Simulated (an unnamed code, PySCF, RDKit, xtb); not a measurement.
# CH2S2: from the formula to a structure, part 2 of 2

Given the formula CH2S2 and nothing else, which arrangement of the atoms is the most stable in the gas at 298.15 K, and what are its properties?

xtb, the unnamed code and PySCF; isolated molecules. The steps go on from the part before.

**12. Density, orbitals and dipole (PBE0/def2-TZVPD)**

input.yaml

```yaml
basis:
  gaussian:
    orbitals: def2-TZVPD
crystal:
  periodic: [false, false, false]
  atoms:
    - {symbol: C, position_ang: [0.182171, -0.028667, -1.330459]}
    - {symbol: S, position_ang: [-0.538509, 0.407231, -2.706334]}
    - {symbol: S, position_ang: [-0.334214, -1.177429, -0.158594]}
    - {symbol: H, position_ang: [1.131212, 0.413490, -1.019301]}
    - {symbol: H, position_ang: [-1.469360, -1.529934, -0.791230]}
hamiltonian:
  xc: {name: PBE0}
output: {forces: true, orbitals: {seedname: orbitals}}
```

Run with:

```
$ dft run input.yaml --threads 2 --pin off --max-ram 4350MiB --events-out events.jsonl --progress --plain --runs-dir runs
```

Log, cut to the lines that bear on the results:

```text
Warning: RAYON_NUM_THREADS=2 ignored (pool sized by the plan → 2); use --threads N
Functional definition: PBE0
  name "PBE0"
[...]
906 factors; their error is unknown
[...]
mean field -22732.01827216 eV, -835.3862631864 hartree, gradient 5.0e-5 eV, S^2 0.000000; 0 other end points of the search recorded, 0 dependent functions left out
[...]
reference -22732.01831643 eV, -835.3862648132 hartree; 20, 20 occupied and 127, 127 virtual orbitals, 906 factors
Total energy: -22732.01831643 eV, -835.3862648132 hartree
Atom 0 at     0.182171    -0.028667    -1.330459 Å, force     0.014750    -0.005941     0.023684 eV/Å
Atom 1 at    -0.538509     0.407231    -2.706334 Å, force    -0.007163     0.008963    -0.020493 eV/Å
Atom 2 at    -0.334214    -1.177429    -0.158594 Å, force    -0.003253    -0.002126    -0.000153 eV/Å
Atom 3 at     1.131212     0.413490    -1.019301 Å, force     0.001215     0.005139    -0.006321 eV/Å
Atom 4 at    -1.469360    -1.529934    -0.791230 Å, force    -0.005549    -0.006035     0.003282 eV/Å
Dipole moment:     0.049368    -0.178070     0.313121 e Å
```

Wall time 2.4 s (2 threads of Arm Neoverse V1, shared host).

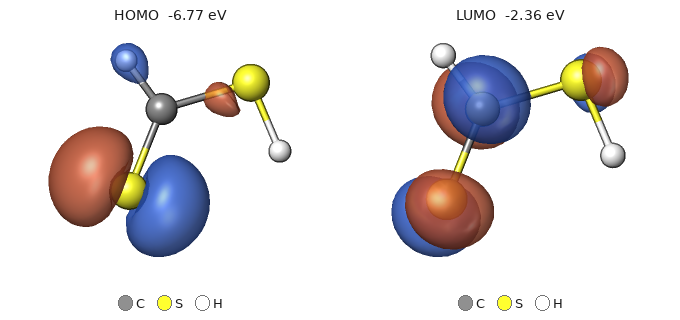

Frontier orbitals of this run, surfaces at ±0.2 Å^-3/2.

**13. Frequencies after a tight-binding relaxation (GFN2-xTB)**

start.xyz

```xyz
5
c560a
C      0.182171    -0.028667    -1.330459
S     -0.538509     0.407231    -2.706334
S     -0.334214    -1.177429    -0.158594
H      1.131212     0.413490    -1.019301
H     -1.469360    -1.529934    -0.791230
```

Run with:

```
$ xtb start.xyz --gfn 2 --ohess tight
```

Log, cut to the lines that bear on the results:

```text
* xtb version 6.7.1
[...]
          :  # basis functions                  26          :
[...]
          :  # electrons                        18          :
[...]
          :  Hamiltonian                  GFN2-xTB          :
[...]
          :  net charge                          0          :
          :  unpaired electrons                  0          :
[...]
   *** convergence criteria satisfied after 12 iterations ***
[...]
   *** GEOMETRY OPTIMIZATION CONVERGED AFTER 7 ITERATIONS ***
[...]
   *** convergence criteria satisfied after 3 iterations ***
[...]
         ::                     SUMMARY                     ::
         :::::::::::::::::::::::::::::::::::::::::::::::::::::
         :: total energy              -9.614803293659 Eh    ::
         :: gradient norm              0.000101221412 Eh/a0 ::
         :: HOMO-LUMO gap              1.635450712428 eV    ::
         ::.................................................::
         :: SCC energy                -9.683988876099 Eh    ::
         :: -> isotropic ES            0.007037842335 Eh    ::
         :: -> anisotropic ES          0.000465149635 Eh    ::
         :: -> anisotropic XC          0.005099291866 Eh    ::
         :: -> dispersion             -0.002832689881 Eh    ::
         :: repulsion energy           0.069185582440 Eh    ::
         :: add. restraining           0.000000000000 Eh    ::
         :: total charge               0.000000000000 e     ::
         :::::::::::::::::::::::::::::::::::::::::::::::::::::
[...]
         9        2.0000           -0.3774040             -10.2697 (HOMO)
        10                         -0.3173021              -8.6342 (LUMO)
[...]
     #   Z          covCN         q      C6AA      α(0)
     1   6          2.876     0.081    26.198     8.391
     2  16          1.123    -0.229   148.931    20.637
     3  16          2.044    -0.113   145.806    20.323
     4   1          0.926     0.066     2.126     2.280
     5   1          0.923     0.195     1.124     1.658
[...]
          | TOTAL ENERGY               -9.614803293663 Eh   |
          | TOTAL ENTHALPY             -9.585486965040 Eh   |
          | TOTAL FREE ENERGY          -9.616867751995 Eh   |
          | GRADIENT NORM               0.000101056841 Eh/α |
[...]
```

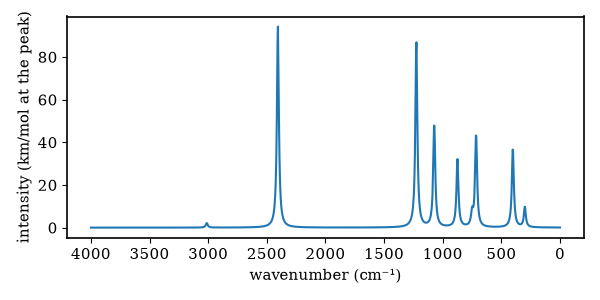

Harmonic infrared spectrum, unscaled, lines broadened by 10 cm⁻¹.

**14. Electronic excitations (TD-B3LYP/def2-SVPD)**

An in-house driver calls PySCF's response routines at TD-B3LYP/def2-SVPD; it has no typed input.

Log:

```text
coarse grid: 5576 points
cycle   1  E = -835.3367796531  dE =  2.991e-01  |g| = 2.408e-01  |ddm| = 2.724e+00
cycle   2  E = -835.2613250916  dE =  7.545e-02  |g| = 5.440e-01  |ddm| = 1.074e+00
cycle   3  E = -835.3589646397  dE = -9.764e-02  |g| = 5.592e-02  |ddm| = 6.616e-01
cycle   4  E = -835.3597879376  dE = -8.233e-04  |g| = 2.480e-02  |ddm| = 1.096e-01
cycle   5  E = -835.3599346696  dE = -1.467e-04  |g| = 1.092e-02  |ddm| = 3.899e-02
cycle   6  E = -835.3599741433  dE = -3.947e-05  |g| = 8.458e-04  |ddm| = 1.607e-02
cycle   7  E = -835.3599743561  dE = -2.129e-07  |g| = 3.005e-04  |ddm| = 1.865e-03
final grid: 45448 points
cycle   8  E = -835.4381196015  dE = -5.158e-06  |g| = 2.123e-03  |ddm| = 2.203e-02
cycle   9  E = -835.4381158887  dE =  3.713e-06  |g| = 4.224e-03  |ddm| = 5.616e-03
cycle  10  E = -835.4381207117  dE = -4.823e-06  |g| = 4.053e-04  |ddm| = 4.125e-03
cycle  11  E = -835.4381207645  dE = -5.279e-08  |g| = 1.433e-04  |ddm| = 7.588e-04
cycle  12  E = -835.4381207718  dE = -7.310e-09  |g| = 2.391e-05  |ddm| = 2.388e-04
cycle  13  E = -835.4381207720  dE = -1.924e-10  |g| = 6.296e-06  |ddm| = 4.161e-05
converged SCF energy = -835.4381207720

Static polarisability (au): isotropic 58.327, principal 40.163 49.618 85.201

Singlet excitations
state   eV       nm        f      main configurations
  1   2.6496    467.9   0.00010   H->L 1.00
  2   4.6592    266.1   0.17159   H-1->L 0.90
  3   5.0905    243.6   0.00087   H->L+1 0.99
  4   5.6435    219.7   0.00041   H-1->L+1 0.98
  5   6.1296    202.3   0.14137   H->L+2 0.86
  6   6.2099    199.7   0.10939   H->L+3 0.89
  7   6.4740    191.5   0.00002   H-3->L 0.95
  8   6.6122    187.5   0.01027   H-1->L+2 0.96

Triplet excitations (Tamm-Dancoff, eV): 2.2300 2.8652 4.8053
```

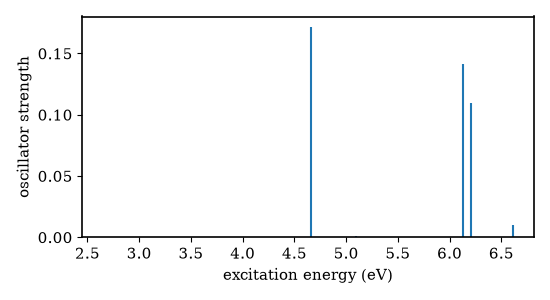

Vertical excitations as sticks.

The roots found:

```tsv
excited state	energy (eV)	strength
1	2.650	0.0001
2	4.659	0.1716
3	5.090	0.0009
4	5.644	0.0004
5	6.130	0.1414
6	6.210	0.1094
7	6.474	0.0000
8	6.612	0.0103
```

**15. NMR shieldings (GIAO PBE0/pcSseg-1)**

An in-house driver calls PySCF's response routines at GIAO PBE0/pcSseg-1; it has no typed input.

Log:

```text
coarse grid: 5576 points
cycle   1  E = -835.2541990475  dE =  3.268e-01  |g| = 2.644e-01  |ddm| = 2.283e+00
cycle   2  E = -835.1833902067  dE =  7.081e-02  |g| = 5.648e-01  |ddm| = 1.095e+00
cycle   3  E = -835.2799429528  dE = -9.655e-02  |g| = 4.459e-02  |ddm| = 7.061e-01
cycle   4  E = -835.2804651817  dE = -5.222e-04  |g| = 2.178e-02  |ddm| = 8.092e-02
cycle   5  E = -835.2805780565  dE = -1.129e-04  |g| = 7.735e-03  |ddm| = 2.646e-02
cycle   6  E = -835.2805956732  dE = -1.762e-05  |g| = 1.529e-03  |ddm| = 1.157e-02
cycle   7  E = -835.2805962421  dE = -5.690e-07  |g| = 2.682e-04  |ddm| = 2.045e-03
final grid: 45448 points
cycle   8  E = -835.3032010148  dE = -4.428e-06  |g| = 7.553e-03  |ddm| = 1.755e-02
cycle   9  E = -835.3031681112  dE =  3.290e-05  |g| = 1.337e-02  |ddm| = 1.733e-02
cycle  10  E = -835.3032138541  dE = -4.574e-05  |g| = 1.590e-03  |ddm| = 1.289e-02
cycle  11  E = -835.3032145773  dE = -7.233e-07  |g| = 2.898e-04  |ddm| = 2.258e-03
cycle  12  E = -835.3032146032  dE = -2.585e-08  |g| = 4.324e-05  |ddm| = 4.449e-04
cycle  13  E = -835.3032146037  dE = -5.602e-10  |g| = 1.077e-05  |ddm| = 6.464e-05
converged SCF energy = -835.3032146037

GIAO shielding tensors (ppm)
atom      isotropic    diamagn.    paramagn.     s11        s22        s33       span
  0 C      -42.698     258.667    -301.365   -205.253    -64.476    141.636    346.889
  1 S     -373.647    1055.140   -1428.788  -1402.172   -308.895    590.125   1992.296
  2 S      229.516    1055.655    -826.139   -262.701    247.182    704.066    966.767
  3 H       21.440      29.720      -8.280     19.648     19.748     24.924      5.276
  4 H       25.047      29.101      -4.053     21.899     23.277     29.966      8.067
```

Isotropic shieldings, averaged over atoms that the bond graph makes equivalent (absolute, not shifts):

```tsv
atoms	shielding (ppm)
C1	-42.7
S2	-373.6
S3	229.5
H4	21.44
H5	25.05
```

**16. The cation at the same geometry (PBE0/def2-TZVPD)**

input.yaml: that of step 12 with these lines changed.

```diff
@@ -1,4 +1 @@
-basis:
-  gaussian:
-    orbitals: def2-TZVPD
 crystal:
@@ -11,4 +8,10 @@
     - {symbol: H, position_ang: [-1.469360, -1.529934, -0.791230]}
+basis:
+  gaussian:
+    orbitals: def2-TZVPD
+total_charge: 1
+magnetization:
+  spin_polarized: true
+  initial_magnetization: 1
 hamiltonian:
   xc: {name: PBE0}
-output: {forces: true, orbitals: {seedname: orbitals}}
```

Run with:

```
$ dft run input.yaml --threads 2 --pin off --max-ram 4350MiB --events-out events.jsonl --progress --plain --runs-dir runs
```

Log:

```text
Warning: RAYON_NUM_THREADS=2 ignored (pool sized by the plan → 2); use --threads N
[... 2 set-up lines as earlier in the session ...]
  parameter a = 0.25
  parameter kappa = 0.804
  parameter beta = 0.06672455060314922
  exchange = (1 - a)*pbe_x(kappa = kappa, mu = beta*pi^2/3) + a*exact_x
  correlation = pbe_c(beta = beta)
906 factors; their error is unknown
mean field evaluation 1: about -22714.8739 eV, gradient 4.2e1 eV
mean field evaluation 2: about -22697.5881 eV, gradient 6.6e1 eV
mean field evaluation 4: about -22722.9551 eV, gradient 4.1e0 eV
mean field evaluation 8: about -22723.0548 eV, gradient 1.4e-1 eV
mean field evaluation 16: about -22723.1080 eV, gradient 6.4e-4 eV
mean field -22723.10795709 eV, -835.0588151472 hartree, gradient 3.9e-5 eV, S^2 0.760457; 2 other end points of the search recorded, 0 dependent functions left out
reference -22723.10798310 eV, -835.0588161033 hartree; 20, 19 occupied and 127, 128 virtual orbitals, 906 factors
Total energy: -22723.10798310 eV, -835.0588161033 hartree
```

It took 5.4 s on 2 threads of Arm Neoverse V1, shared host.

Difference from the parent: 8.91 eV.

**17. The anion at the same geometry (PBE0/def2-TZVPD)**

input.yaml: that of step 16 with these lines changed.

```diff
@@ -9,9 +9,6 @@
 basis:
-  gaussian:
-    orbitals: def2-TZVPD
-total_charge: 1
-magnetization:
-  spin_polarized: true
-  initial_magnetization: 1
-hamiltonian:
-  xc: {name: PBE0}
+  gaussian: {orbitals: def2-TZVPD}
+total_charge: -1
+magnetization: {spin_polarized: true, initial_magnetization: 1}
+hamiltonian: {xc: {name: PBE0}}
+scf: {lower_state_search: off}
```

Run with:

```
$ dft run input.yaml --threads 2 --pin off --max-ram 4350MiB --events-out events.jsonl --progress --plain --runs-dir runs
```

Log, cut to the lines that bear on the results:

```text
Warning: RAYON_NUM_THREADS=2 ignored (pool sized by the plan → 2); use --threads N
[... 2 set-up lines as earlier in the session ...]
[...]
906 factors; their error is unknown
[...]
mean field -22732.48002150 eV, -835.4032321619 hartree, gradient 4.0e-6 eV, S^2 0.756511; 0 other end points of the search recorded, 0 dependent functions left out
reference -22732.48006019 eV, -835.4032335834 hartree; 21, 20 occupied and 126, 127 virtual orbitals, 906 factors
Total energy: -22732.48006019 eV, -835.4032335834 hartree
Checks for a lower state left out: stability, starts, cluster_reference, orbital_swaps, neighbouring_geometries, increment
```

It took 2.2 s on 2 threads of Arm Neoverse V1, shared host.

Parent less the species with the added electron: 0.46 eV.

**18. The triplet at the same geometry (PBE0/def2-TZVPD)**

input.yaml: that of step 17 with these lines changed.

```diff
@@ -10,5 +10,3 @@
   gaussian: {orbitals: def2-TZVPD}
-total_charge: -1
-magnetization: {spin_polarized: true, initial_magnetization: 1}
+magnetization: {spin_polarized: true, initial_magnetization: 2}
 hamiltonian: {xc: {name: PBE0}}
-scf: {lower_state_search: off}
```

Run with:

```
$ dft run input.yaml --threads 2 --pin off --max-ram 4350MiB --events-out events.jsonl --progress --plain --runs-dir runs
```

Log, cut to the lines that bear on the results:

```text
Warning: RAYON_NUM_THREADS=2 ignored (pool sized by the plan → 2); use --threads N
[... 7 set-up lines as earlier in the session ...]
906 factors; their error is unknown
mean field evaluation 1: about -22725.4717 eV, gradient 3.0e1 eV
mean field evaluation 2: about -22719.0787 eV, gradient 4.4e1 eV
mean field evaluation 4: about -22729.7759 eV, gradient 1.5e0 eV
mean field evaluation 8: about -22729.7886 eV, gradient 7.2e-2 eV
mean field evaluation 16: about -22729.8448 eV, gradient 1.6e-4 eV
mean field -22729.84478309 eV, -835.3063889365 hartree, gradient 2.1e-5 eV, S^2 2.009400; 2 other end points of the search recorded, 0 dependent functions left out
reference -22729.84483054 eV, -835.3063906800 hartree; 21, 19 occupied and 126, 128 virtual orbitals, 906 factors
Total energy: -22729.84483054 eV, -835.3063906800 hartree
```

It took 5.1 s on 2 threads of Arm Neoverse V1, shared host.

It lies 2.17 eV above the singlet.

**19. Stability of the closed-shell solution (PBE0/def2-SVP)**

run.py

```python
from pyscf import gto, dft

mol = gto.M(
    atom='''
C        0.182171      -0.028667      -1.330459
S       -0.538509       0.407231      -2.706334
S       -0.334214      -1.177429      -0.158594
H        1.131212       0.413490      -1.019301
H       -1.469360      -1.529934      -0.791230
''',
    basis='def2-svp',
    verbose=3,
    max_memory=3100,
    charge=0,
)

mf = dft.RKS(mol, xc='pbe0')
mf = mf.density_fit(auxbasis='def2-universal-jkfit')
mf.grids.level = 3
mf.max_cycle = 100
mf.kernel()
if not mf.converged:
    mf = mf.newton().run(mf.mo_coeff, mf.mo_occ)

e_tot = mf.e_tot
print('Final energy', e_tot)
mo_i, mo_e, stable_i, stable_e = mf.stability(internal=True, external=True, return_status=True)
print('stable: internal', stable_i, 'external', stable_e)
```

Run with:

```
$ OMP_NUM_THREADS=2 python run.py
```

Log:

```text
converged SCF energy = -835.06501160285
Final energy -835.0650116028501
<class 'pyscf.df.df_jk.DFRKS'> wavefunction is stable in the internal stability analysis
<class 'pyscf.df.df_jk.DFRKS'> wavefunction is stable in the real -> complex stability analysis
<class 'pyscf.df.df_jk.DFRKS'> wavefunction is stable in the RHF/RKS -> UHF/UKS stability analysis
stable: internal True external True
```

**20. Outcome**

What follows sums up all 2 parts.

```
                                                    quantity                                                                    value
                                      lowest structure found                                                        S=CS, singlet, Cs
                                               next finalist                                  S=CS, singlet, 1.2 kcal/mol higher in G
                   share at equilibrium, among the finalists                                                                   88.1 %
                                                      funnel  13 starts, 10 minima at GFN2-xTB, 7 screening runs, 4 relaxed, 3 ranked
harmonic wavenumbers, lowest and highest (PBE0-D4/def2-TZVP)                                                        326 and 3104 cm⁻¹
                         rotational constants, same geometry                                                1.68, 0.1153, 0.1079 cm⁻¹
                             dipole moment (PBE0/def2-TZVPD)                                                                   1.75 D
                               HOMO energy (PBE0/def2-TZVPD)                                                                 -6.77 eV
                               LUMO energy (PBE0/def2-TZVPD)                                                                 -2.36 eV
                             HOMO–LUMO gap (PBE0/def2-TZVPD)                                                                  4.41 eV
                      lowest excitation (TD-B3LYP/def2-SVPD)                                                      2.65 eV (f = 0.000)
                strongest of the states computed, same level                                                      4.66 eV (f = 0.172)
         lowest triplet excitation, same level, Tamm-Dancoff                                                                  2.23 eV
                                  vertical ionisation energy                                                                  8.91 eV
                                  vertical electron affinity                                                                  0.46 eV
                               vertical triplet less singlet                                                                 +2.17 eV
```

The lowest structure found is `S=CS`. The next finalist is drawn with the same bonds. At 1.2 kcal/mol the two aren't resolved. r2SCAN-D4/def2-SVP, HF/def2-TZVPP and MP2/def2-TZVPP already put its bonding pattern lowest among the structures in one piece; GFN2-xTB, HF/STO-3G and PBE0-D4/def2-TZVP favour the singlet C1SS1. Lowest found is not proven lowest: the search is finite, and each finalist counts with one conformer. The lowest isomer need not be the one that is made and kept in a bottle, which depends on barriers.
